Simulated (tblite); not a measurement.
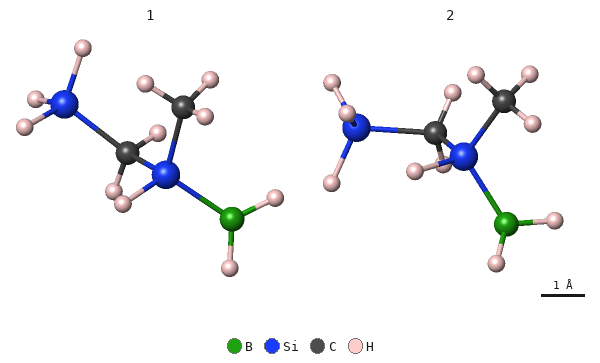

Two geometries of C2H11BSi2, drawn at one scale. One is the start of a relaxation, the other its converged end. Style: ball-and-stick. Shown from a free direction.

All numbers below come from tblite, GFN2-xTB geometry optimisation, gas phase. 

Which geometry has the lower energy?

Answer. Structure 1 is the relaxed one. The atom that moves furthest after the best rigid fit is an H atom (1.98 Å). Largest moves by element: H 1.98 Å, B 0.64 Å, Si 0.59 Å, C 0.54 Å. Near-neighbour distances that change, for instance: C–Si 1.858 → 1.926 Å, B–Si 1.914 → 1.959 Å, C–H 1.123 → 1.087 Å, B–H 1.196 → 1.171 Å. Bond angles that change, for instance: Si–C–Si 106.4° → 117.1°, B–Si–H 107.1° → 116.6°, C–Si–C 113.6° → 107.4°. Among other motions, groups turn about C–Si by about 55°, C–Si by about 40°, C–Si by about 25°. Over 218 geometry steps the energy falls by 62.3 kJ/mol. Cost: 1.6 s on 1 thread of AMD EPYC 7R13 Processor (shared host).
